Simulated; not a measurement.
## Is NbGaGe in the AlB2 type a stable metal?

The plan: relax NbGaGe in the AlB2 type, check its phonons, and, if the lattice is stable, compute its Eliashberg function and ρ(T).

Program: an electronic-structure code. Level of theory: DFT PBE, scalar-relativistic, plane waves, PAW; PAW set soft_1. Results are calculated unless marked as measured.

The structure was built from a prototype and need not be the compound's stable phase.

## 1. The starting structure

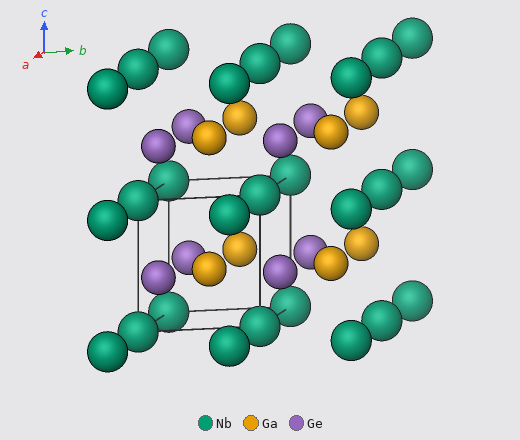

The starting structure, seen slightly off an axis (niobium teal, gallium orange, germanium purple). 2×2×2 cells are drawn. Some periodic images of atoms are drawn too.

Structure file:

```cif
data_structure
_symmetry_space_group_name_H-M 'P 1'
_symmetry_Int_Tables_number 1
_cell_length_a 4.0447
_cell_length_b 4.0447
_cell_length_c 4.2469
_cell_angle_alpha 90.000
_cell_angle_beta 90.000
_cell_angle_gamma 120.000
_cell_volume 60.17
loop_
_atom_site_label
_atom_site_type_symbol
_atom_site_fract_x
_atom_site_fract_y
_atom_site_fract_z
_atom_site_occupancy
Nb1 Nb 0.00000 0.00000 0.00000 1
Ga2 Ga 0.33333 0.66667 0.50000 1
Ge3 Ge 0.66667 0.33333 0.50000 1
```

## 2. A first look on a coarse mesh

One cheap point first: pressure, gap and cost.

Input file input.yaml:

```yaml
crystal:
  lattice:
    - [4.04467, 0.0, 0.0]
    - [-2.02233, 3.50279, 0.0]
    - [0.0, 0.0, 4.2469]
  atoms:
    - { symbol: Nb, position: [0.0, 0.0, 0.0] }
    - { symbol: Ga, position: [0.33333333, 0.66666667, 0.5] }
    - { symbol: Ge, position: [0.66666667, 0.33333333, 0.5] }
kpoints:
  mp_grid: { grid: [6, 6, 4] }
hamiltonian:
  xc: pbe
  pseudopotentials: { kind: paw, paw: { folder: soft_1 } }
scf:
  occupations: { method: gaussian, width: 0.1 }
output:
  forces: true
  stress: true
  eigenvalues: true
```

Command:

```console
$ dft run input.yaml --threads 4 --pin off --max-ram 12288MiB --backend cpu --events-out ev --progress --plain --runs-dir out
```

Numbers of over 12 decimals in the logs are rounded to 6 here.

Output:

```text
[the first part of the log is left out]
E sigma→0 (E₀):  -12628.376279 eV
Entropy (-TS):   -0.024557 eV (-8.186 meV/atom)
Fermi energy:    12.300578 eV
--- Per-component energies (eV) ---
  E_band       = -271.482789
  E_kinetic    = 569.940640
  E_local      = -4299.939223  (includes V_loc(G=0)·N_el)
  E_nonlocal   = 222.303803
  E_hartree    = 2184.378975
  E_xc         = -297.240251
  E_vxc        = -317.249016  (∫ρ·V_xc dr)
  E_paw        = -7086.877548  (= ΣΔE_a)
  E_vpaw       = -815.295146  (= ΣTr[D̂ρ^β])
  E_aug_tail   = -0.000122  (compensation charges beyond the density's cutoff)
  E_ewald      = -3920.930275
  E_smearing   = -0.024557  (= −TS)
  E_closure    = 0.000000  (closes the sum)
  Σ components = -12628.388558   (vs F -12628.388558, Δ=0.00e0)
--- Forces (eV/Å), atoms counted from 1 ---
  atom   1  Nb     0.00000000     0.00000000    -0.00000000
  atom   2  Ga    -0.00000000    -0.00000000     0.00000000
  atom   3  Ge     0.00000000     0.00000000     0.00000000
  max |Σ_I F_I| component: 7.63e-17 eV/Å
--- Stress (GPa, compression-positive) ---
       -0.564657       0.000000       0.000000
        0.000000      -0.564657      -0.000000
        0.000000      -0.000000     -20.892388
  P = ⅓ Tr σ = -7.3406 GPa (-73.406 kbar)
--- Band table (eV; the first three rows and the last of 21) ---
  k-point 0: bands = ["-43.6016", "-19.6317", "-19.6125", "-19.6125", "-12.9046", "-12.9046", "-12.8519", "-12.8399", "-12.8399", "-3.3417", "-3.3417", "-3.2770", "-3.1805", "-3.1805", "0.1422", "9.8130", "9.8146", "9.8146", "10.2103", "12.0320", "12.3058", "12.3058", "13.8348", "13.8348", "14.6227", "14.9774", "14.9774", "19.1385"]
  k-point 1: bands = ["-43.6014", "-19.6410", "-19.6118", "-19.6118", "-12.9049", "-12.9049", "-12.8506", "-12.8399", "-12.8399", "-3.3430", "-3.3430", "-3.2712", "-3.1818", "-3.1818", "0.4394", "7.5018", "10.2315", "10.2315", "11.5737", "11.5737", "11.6018", "12.4928", "13.0573", "13.0573", "16.4837", "16.4837", "16.8635", "17.6314"]
  k-point 2: bands = ["-43.6011", "-19.6502", "-19.6112", "-19.6112", "-12.9052", "-12.9052", "-12.8493", "-12.8400", "-12.8400", "-3.3443", "-3.3443", "-3.2655", "-3.1831", "-3.1831", "0.8013", "6.2616", "10.9523", "10.9523", "11.4740", "11.4740", "11.6073", "11.6073", "12.3437", "12.9285", "16.2895", "18.4420", "18.6569", "18.6569"]
  k-point 20: bands = ["-43.5990", "-19.6423", "-19.6373", "-19.6373", "-12.9070", "-12.9056", "-12.8427", "-12.8425", "-12.8402", "-3.3666", "-3.2765", "-3.1980", "-3.1909", "-3.1861", "2.9042", "4.4348", "7.4387", "9.1067", "9.7218", "12.7994", "12.9638", "13.3045", "13.4101", "13.9391", "14.0684", "18.0993", "18.6847", "19.0975"]
```

Run time: 4.2 s. Hardware: 4 threads of Arm Neoverse V2, shared host; peak memory 0.45 GiB; 4.9 s of CPU time.

This step gave:

- pressure: -7.341 GPa
- volume per atom: 20.06 Å³/atom
- metallic on mesh: yes
- gap on the k-mesh: 0 eV

The start is at -7.3 GPa on this mesh and has no gap.

## 3. Relaxation

Lattice constant and positions set the bands and the force constants, so the cell is relaxed first.

input.yaml: that of step 2 with these lines changed.

```diff
@@ -10,3 +10,3 @@
 kpoints:
-  mp_grid: { grid: [6, 6, 4] }
+  mp_grid: { grid: [9, 9, 8] }
 hamiltonian:
@@ -20 +20,6 @@
   eigenvalues: true
+relax:
+  adjacent_minimum: "off"
+  f_tol: 0.005
+  max_steps: 80
+  cell: { stress_tol: 0.05 }
```

Output:

```text
[...]
Crystal: 3 atoms, lattice volume = 60.169 Å³
Basis set: ecut = 420 eV, 1191 PW (Γ), exchange–correlation on 60×60×60 points (8 copies of the dense FFT grid, shifted against one another)
Bands: 24, of which v1, the nominal top of the filled ones, is band 20 counted from 1 (19 counted from 0)
Symmetry: 12 space group operations
[...]
k-points: 60 of 648 (time reversal used)
[...]
SCF iter   1: F=—  HF=-12628.994629 eV  |F-HF|=—  |Δ(HF+E_count)|=         —  Δρ=5.36e-2  dr2=3.33e0  ethr=3.10e-3  ⟨swp⟩=5.7  Hψ=13640  notcnv=0
automatic band count: the SCF goes on with 28 bands, as 24 were too few: the levels above may hold too much charge
[...]
SCF iter   2: F=—  HF=-12628.413423 eV  |F-HF|=—  |Δ(HF+E_count)|=   5.81e-1  Δρ=2.39e-2  dr2=3.21e-1  ethr=3.10e-3  ⟨swp⟩=2.2  Hψ=2850  notcnv=0  defer=107
[...]
SCF iter  10: F=-12628.379006 eV  HF=-12628.379006 eV  |F-HF|=3.81e-9  |Δ(HF+E_count)|=   1.48e-9  Δρ=4.91e-6  dr2=1.32e-8  ethr=2.50e-10  ⟨swp⟩=8.8  Hψ=6127  notcnv=0
SCF 1 converged in 10 iterations: F = -12628.379006 eV  dr2 = 1.32e-8
[...]
relax step   1: F+E_penalty+E_count = -12628.37900567 eV  Δ(F+E_penalty+E_count) = +0.000e0 eV  max|allowed force component| = 5.898e-17 eV/Å  Δτ_max = 0.0000 Å  P = -7.316 GPa  Ω = 60.169 Å³  (10 SCF iters, dr2 threshold 1.00e-7 eV, accepted)
Crystal: 3 atoms, lattice volume = 57.313 Å³
Basis set: ecut = 420 eV, 1141 PW (Γ), exchange–correlation on 60×60×60 points (8 copies of the dense FFT grid, shifted against one another)
Bands: 28, of which v1, the nominal top of the filled ones, is band 20 counted from 1 (19 counted from 0)
[...]
iter 1 solved again at ethr=1.91e-5 eV; its pass at ethr=3.10e-3 eV (dr2=7.65e-3 eV) is discarded
[...]
SCF iter   7: F=-12628.744011 eV  HF=-12628.744012 eV  |F-HF|=6.36e-8  |Δ(HF+E_count)|=   1.72e-7  Δρ=1.01e-5  dr2=6.58e-8  ethr=7.50e-10  ⟨swp⟩=6.8  Hψ=7852  notcnv=0
SCF 2 converged in 7 iterations: F = -12628.744011 eV  dr2 = 6.58e-8
relax step   2: F+E_penalty+E_count = -12628.74401147 eV  Δ(F+E_penalty+E_count) = -3.650e-1 eV  max|allowed force component| = 1.419e-17 eV/Å  Δτ_max = 0.0000 Å  P = -5.385 GPa  Ω = 57.313 Å³  energy of the carried Pulay correction = +6.378e-4 eV  (7 SCF iters, dr2 threshold 3.00e-7 eV, accepted)
Crystal: 3 atoms, lattice volume = 54.904 Å³
Basis set: ecut = 420 eV, 1117 PW (Γ), exchange–correlation on 60×60×60 points (8 copies of the dense FFT grid, shifted against one another)
[...]
SCF iter   7: F=-12629.053388 eV  HF=-12629.053388 eV  |F-HF|=7.17e-8  |Δ(HF+E_count)|=   6.36e-8  Δρ=8.32e-6  dr2=4.44e-8  ethr=7.50e-10  ⟨swp⟩=7.2  Hψ=8824  notcnv=0
SCF 3 converged in 7 iterations: F = -12629.053388 eV  dr2 = 4.44e-8
relax step   3: F+E_penalty+E_count = -12629.05338781 eV  Δ(F+E_penalty+E_count) = -3.094e-1 eV  max|allowed force component| = 2.535e-17 eV/Å  Δτ_max = 0.0000 Å  P = -3.342 GPa  Ω = 54.904 Å³  energy of the carried Pulay correction = +1.200e-3 eV  (7 SCF iters, dr2 threshold 3.00e-7 eV, accepted)
[... from here on, the SCF cycles and remarks between the steps are left out ...]
relax step   4: F+E_penalty+E_count = -12629.28898319 eV  Δ(F+E_penalty+E_count) = -2.356e-1 eV  max|allowed force component| = 1.142e-17 eV/Å  Δτ_max = 0.0000 Å  P = -0.850 GPa  Ω = 52.882 Å³  energy of the carried Pulay correction = +1.689e-3 eV  (6 SCF iters, dr2 threshold 3.00e-7 eV, accepted)
relax step   5: F+E_penalty+E_count = -12629.47147306 eV  Δ(F+E_penalty+E_count) = -1.825e-1 eV  max|allowed force component| = 1.918e-17 eV/Å  Δτ_max = 0.0000 Å  P = -0.849 GPa  Ω = 52.036 Å³  energy of the carried Pulay correction = +1.895e-3 eV  (6 SCF iters, dr2 threshold 3.00e-7 eV, accepted)
relax step   6: F+E_penalty+E_count = -12629.60703324 eV  Δ(F+E_penalty+E_count) = -1.356e-1 eV  max|allowed force component| = 2.737e-17 eV/Å  Δτ_max = 0.0000 Å  P = +0.884 GPa  Ω = 50.338 Å³  energy of the carried Pulay correction = +2.325e-3 eV  (8 SCF iters, dr2 threshold 3.00e-7 eV, accepted)
relax step   7: F+E_penalty+E_count = -12629.88764433 eV  Δ(F+E_penalty+E_count) = -2.806e-1 eV  max|allowed force component| = 5.696e-17 eV/Å  Δτ_max = 0.0000 Å  P = +2.263 GPa  Ω = 49.273 Å³  energy of the carried Pulay correction = +2.599e-3 eV  (6 SCF iters, dr2 threshold 3.00e-7 eV, accepted)
relax step   8: F+E_penalty+E_count = -12630.21757151 eV  Δ(F+E_penalty+E_count) = -3.299e-1 eV  max|allowed force component| = 2.872e-17 eV/Å  Δτ_max = 0.0000 Å  P = +5.092 GPa  Ω = 48.000 Å³  energy of the carried Pulay correction = +2.936e-3 eV  (7 SCF iters, dr2 threshold 3.00e-7 eV, accepted)
relax step   9: F+E_penalty+E_count = -12630.31100870 eV  Δ(F+E_penalty+E_count) = -9.344e-2 eV  max|allowed force component| = 1.002e-17 eV/Å  Δτ_max = 0.0000 Å  P = -0.375 GPa  Ω = 50.327 Å³  energy of the carried Pulay correction = +2.309e-3 eV  (6 SCF iters, dr2 threshold 3.00e-7 eV, accepted)
relax step  10: F+E_penalty+E_count = -12630.31942765 eV  Δ(F+E_penalty+E_count) = -8.419e-3 eV  max|allowed force component| = 4.009e-17 eV/Å  Δτ_max = 0.0000 Å  P = -1.238 GPa  Ω = 50.514 Å³  energy of the carried Pulay correction = +2.262e-3 eV  (6 SCF iters, dr2 threshold 3.00e-7 eV, accepted)
relax step  11: F+E_penalty+E_count = -12630.32169660 eV  Δ(F+E_penalty+E_count) = -2.269e-3 eV  max|allowed force component| = 1.465e-17 eV/Å  Δτ_max = 0.0000 Å  P = +0.078 GPa  Ω = 50.002 Å³  energy of the carried Pulay correction = +2.396e-3 eV  (6 SCF iters, dr2 threshold 3.00e-7 eV, accepted)
relax step  12: F+E_penalty+E_count = -12630.32169595 eV  Δ(F+E_penalty+E_count) = +6.453e-7 eV  max|allowed force component| = 4.163e-17 eV/Å  Δτ_max = 0.0000 Å  P = -0.003 GPa  Ω = 50.033 Å³  energy of the carried Pulay correction = +2.387e-3 eV  (6 SCF iters, dr2 threshold 2.36e-8 eV, accepted)
relax step  13: F+E_penalty+E_count = -12630.33036122 eV  Δ(F+E_penalty+E_count) = -8.665e-3 eV  max|allowed force component| = 3.971e-17 eV/Å  Δτ_max = 0.0000 Å  P = +0.295 GPa  Ω = 50.033 Å³  stress off target by 4.66e-1 GPa  SCF on the basis re-selected at this cell (its energy is not comparable with the rows above)  (7 SCF iters)
relax step  14: F+E_penalty+E_count = -12630.33061323 eV  Δ(F+E_penalty+E_count) = -2.520e-4 eV  max|allowed force component| = 3.855e-17 eV/Å  Δτ_max = 0.0000 Å  P = +0.028 GPa  Ω = 50.162 Å³  energy of the carried Pulay correction = -3.503e-5 eV  (6 SCF iters, dr2 threshold 3.00e-7 eV, accepted)
[...]
SCF iter   8: F=-12630.330647 eV  HF=-12630.330647 eV  |F-HF|=0.00e0  |Δ(HF+E_count)|=  1.82e-12  Δρ=2.73e-10  dr2=2.02e-17  ethr=1.00e-12  ⟨swp⟩=2.0  Hψ=4444  notcnv=0
SCF 15 converged in 8 iterations: F = -12630.330647 eV  dr2 = 2.02e-17
relax step  15: F+E_penalty+E_count = -12630.33064728 eV  Δ(F+E_penalty+E_count) = -3.406e-5 eV  max|allowed force component| = 4.819e-17 eV/Å  Δτ_max = 0.0000 Å  P = +0.027 GPa  Ω = 50.162 Å³  stress off target by 4.87e-2 GPa  SCF on the basis re-selected at this cell (its energy is not comparable with the rows above)  (8 SCF iters)
[...]
SCF converged after 8 iterations
Free energy (F): -12630.330647 eV
[...]
Internal energy: -12630.321866 eV  (E = F + TS)
E sigma→0 (E₀):  -12630.326256 eV
Entropy (-TS):   -0.008782 eV (-2.927 meV/atom)
Fermi energy:    14.886742 eV
[...]
--- Stress (GPa, compression-positive) ---
        0.048744      -0.000000       0.000000
       -0.000000       0.048744       0.000000
        0.000000       0.000000      -0.015088
  P = ⅓ Tr σ = 0.0275 GPa (0.275 kbar)
--- Band table (eV; the first three rows and the last of 60) ---
  k-point 0: bands = [... 16 lower, 10.2795, 10.2795, 12.1216, 15.3251, 15.3251, 17.7210, 17.7210, 19.0020, ... 4 higher]
  k-point 1: bands = [... 16 lower, 10.5903, 10.5903, 12.7734, 14.6415, 14.6415, 18.2369, 18.2369, 18.9014, ... 4 higher]
  k-point 2: bands = [... 16 lower, 11.4925, 11.4925, 13.3298, 13.4469, 13.4469, 16.7226, 18.1735, 18.1735, ... 4 higher]
  k-point 59: bands = [... 16 lower, 10.5197, 11.9018, 12.8362, 14.5806, 15.2003, 15.6980, 16.4438, 16.4713, ... 4 higher]
--- Relaxed structure (13 steps of the walk, 13 accepted, 2 SCFs on fresh bases) ---
  F+E_penalty+E_count = -12630.33064728 eV   max|allowed force component| = 4.819e-17 eV/Å   (the final SCF, on the basis selected at the relaxed cell)
  cell:  # Å, volume = 50.1620 Å³
    - [4.615403, -3.2940921547896436e-6, -1.6363237796909094e-17]
    - [-2.307699, 3.997058, 8.181608784384226e-18]
    - [-1.718137809569461e-17, 0, 2.719096]
  atoms:
    - { symbol: Nb, position: [0, 0, 0] }
    - { symbol: Ga, position: [0.333333, 0.666667, 0.500000] }
    - { symbol: Ge, position: [0.666667, 0.333333, 0.500000] }
```

The job ended after 44 s (4 threads; peak memory 0.56 GiB; 2.7 min of CPU time).

The steps of the relaxation:

```tsv
step	energy less that of the first step (eV)	largest force component (eV/Å)	pressure (GPa)	volume (Å³)
1	0.0000	0.0000	-7.32	60.17
2	-0.3650	0.0000	-5.39	57.31
3	-0.6744	0.0000	-3.34	54.90
4	-0.9100	0.0000	-0.85	52.88
5	-1.0925	0.0000	-0.85	52.04
6	-1.2280	0.0000	0.88	50.34
7	-1.5086	0.0000	2.26	49.27
8	-1.8386	0.0000	5.09	48.00
9	-1.9320	0.0000	-0.37	50.33
10	-1.9404	0.0000	-1.24	50.51
11	-1.9427	0.0000	0.08	50.00
12	-1.9427	0.0000	0.00	50.03
13*	-1.9514	0.0000	0.30	50.03
14	-1.9516	0.0000	0.03	50.16
15*	-1.9516	0.0000	0.03	50.16
```

Relaxation steps marked * repeat the geometry before them on a plane-wave basis chosen anew for their cell, so energy and pressure can jump there.

Forces are held to the 12 operations that the run works with; a distortion that breaks them can't arise in this run.

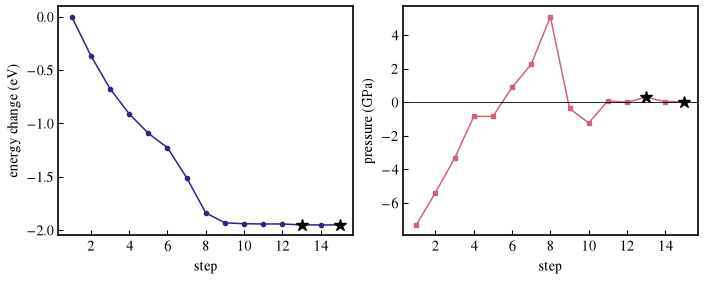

Energy and pressure along the relaxation. Stars mark steps on a basis chosen anew.

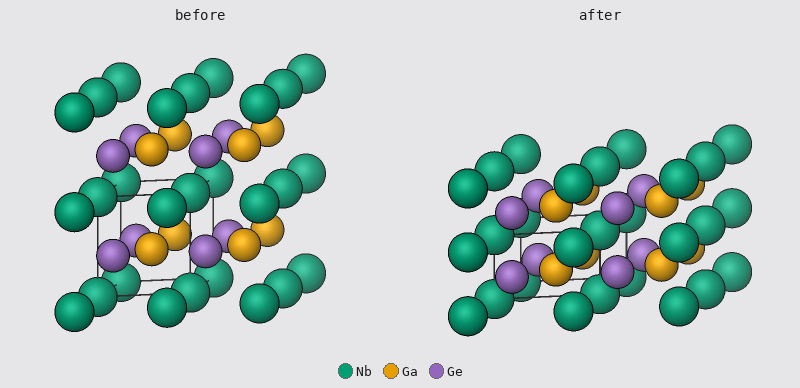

The structure before and after the relaxation, drawn at the same scale.

```tsv
cell as run	before	after	change
a (Å)	4.045	4.615	+14.1 %
b (Å)	4.045	4.615	+14.1 %
c (Å)	4.247	2.719	-36.0 %
volume (Å³/atom)	20.06	16.72	-16.6 %
```

The relaxed structure:

```cif
data_structure
_symmetry_space_group_name_H-M 'P 1'
_symmetry_Int_Tables_number 1
_cell_length_a 4.6154
_cell_length_b 4.6154
_cell_length_c 2.7191
_cell_angle_alpha 90.000
_cell_angle_beta 90.000
_cell_angle_gamma 120.000
_cell_volume 50.16
loop_
_atom_site_label
_atom_site_type_symbol
_atom_site_fract_x
_atom_site_fract_y
_atom_site_fract_z
_atom_site_occupancy
Nb1 Nb 0.00000 0.00000 0.00000 1
Ga2 Ga 0.33333 0.66667 0.50000 1
Ge3 Ge 0.66667 0.33333 0.50000 1
```

Numbers from this step:

| Quantity | Value |
| --- | --- |
| pressure | 0.02747 GPa |
| volume per atom | 16.72 Å³/atom |

The largest force is now zero by symmetry and the largest stress component 0.049 GPa.

## 4. Relaxation

The relaxation is repeated from the new cell as a check.

input.yaml, the sections that differ from step 3:

```yaml
crystal:
  lattice:
    - [4.6154032275, -3.2941e-06, 0.0]
    - [-2.307698761, 3.9970580908, 0.0]
    - [0.0, 0.0, 2.7190961252]
  atoms:
    - { symbol: Nb, position: [0.0, 0.0, 0.0] }
    - { symbol: Ga, position: [0.3333333333, 0.6666666667, 0.5] }
    - { symbol: Ge, position: [0.6666666667, 0.3333333333, 0.5] }
kpoints:
  mp_grid: { grid: [9, 9, 10] }
# hamiltonian, scf, output, relax: as in step 3
```

Output:

```text
[the first part of the log is left out]
  E_vxc        = -322.840980  (∫ρ·V_xc dr)
  E_paw        = -7085.566851  (= ΣΔE_a)
  E_vpaw       = -813.199916  (= ΣTr[D̂ρ^β])
  E_aug_tail   = -0.000160  (compensation charges beyond the density's cutoff)
  E_ewald      = -4329.433501
  E_smearing   = -0.007657  (= −TS)
  E_closure    = -0.000000  (closes the sum)
  Σ components = -12630.335419   (vs F -12630.335419, Δ=0.00e0)
[...]
--- Stress (GPa, compression-positive) ---
        0.023958      -0.000000       0.000000
       -0.000000       0.023958       0.000000
        0.000000       0.000000       0.004977
  P = ⅓ Tr σ = 0.0176 GPa (0.176 kbar)
--- Band table (eV; the first three rows and the last of 72) ---
[...]
--- Relaxed structure (4 steps of the walk, 4 accepted, 1 SCFs on fresh bases) ---
[...]
cell:  # Å, volume = 50.2575 Å³
    - [4.637081, -3.3095579550196885e-6, 0.0]
    - [-2.318538, 4.015832, 0.0]
    - [0.0, 0.0, 2.698864]
  atoms:
    - { symbol: Nb, position: [0, 0, 0.0] }
    - { symbol: Ga, position: [0.333333, 0.666667, 0.500000] }
    - { symbol: Ge, position: [0.666667, 0.333333, 0.500000] }
```

Wall time 12 s (4 threads); peak memory 0.53 GiB.

Step by step:

```tsv
step	energy less that of the first step (eV)	largest force component (eV/Å)	pressure (GPa)	volume (Å³)
1	0.0000	0.0000	0.02	50.16
2	-0.0031	0.0000	0.12	50.23
3	-0.0031	0.0000	-0.08	50.30
4	-0.0032	0.0000	0.02	50.26
5	-0.0032	0.0000	0.02	50.26
```

The log counts 1 steps on a newly chosen plane-wave basis, not all of them marked here; energy and pressure can jump at such steps.

```tsv
conventional cell, symmetrised	before	after	change
a (Å)	4.615	4.637	+0.5 %
b (Å)	4.615	4.637	+0.5 %
c (Å)	2.719	2.699	-0.7 %
volume (Å³/atom)	16.72	16.75	+0.2 %
```

The relaxed structure:

```xyz
3
Lattice="4.6371 0.0000 0.0000 -2.3185 4.0158 0.0000 0.0000 0.0000 2.6989" Properties=species:S:1:pos:R:3 pbc="T T T"
Nb    0.0000    0.0000    0.0000
Ga    0.0000    2.6772    1.3494
Ge    2.3185    1.3386    1.3494
```

Numbers from this step:

- pressure: 0.01763 GPa
- volume per atom: 16.75 Å³/atom

The largest force is now zero by symmetry and the largest stress component 0.024 GPa.

(Continued in part 2 of 2.)

[Logs are printed without paths, hosts, clocks, repeated set-up lines and the standing remarks that a program may print on its own settings, such as how far it seeks lower states.]

[Hosts, paths, dates, database ids (printed as entryN), source tags and the programs' standing remarks are cut or masked in the printed files.]
